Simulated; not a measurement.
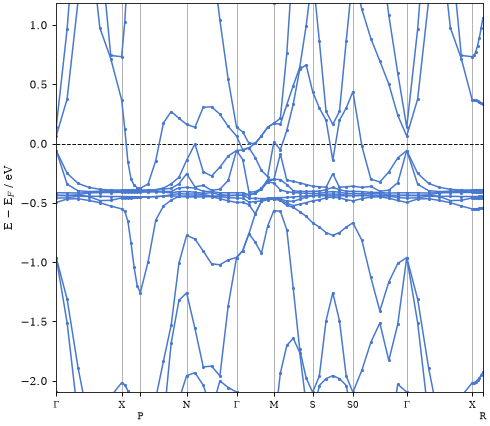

Band structure. Energies are counted from the Fermi level. The path runs straight from each named point to the next. The path has few k points, so lines between them are rough.

**Which system does the plot belong to?**
A. YbMg2Ge2, space group I4/mmm (No. 139), 5 atoms in the cell; PBEsol, no spin polarisation
B. Cs3AlP6, space group Fm-3m, 10 atoms in the cell; PBE
C. CaVO3, space group Pm-3m, 10 atoms in the cell, a structure borrowed from another compound; r2SCAN+U

A. A metal: bands cross the Fermi level along this path. The last band that the electron count would fill rises to 0.66 eV above the Fermi level between M and S, leaving holes there, and the next band dips to 0.38 eV below it at P, holding electrons: an overlap of 1.04 eV. At N the nearest levels lie 0.14 eV below and 0.16 eV above the Fermi level. A body-centred tetragonal lattice: the path Γ–X–P–N–Γ–M–S–S0–Γ–X–R runs through the special points of its Brillouin zone.

Method: DFT with PBEsol, PAW plane waves, no spin polarisation, 6×6×6 k mesh, Fermi-Dirac smearing of 0.054 eV.

The structure was built from a prototype or by substitution, so it need not be a known phase. The atoms aren't at rest in this cell (largest force 3.0 eV/Å), so the relaxed material can differ. The cell is at 18 GPa in this functional. Spin-orbit coupling is left out, which matters for Yb.

Time and hardware: 3 timed runs behind this (inputs of 5 to 10 atoms) took 59 s to 1.9 min of wall time each, on 1 to 2 threads (processor not recorded). The program was a development build.
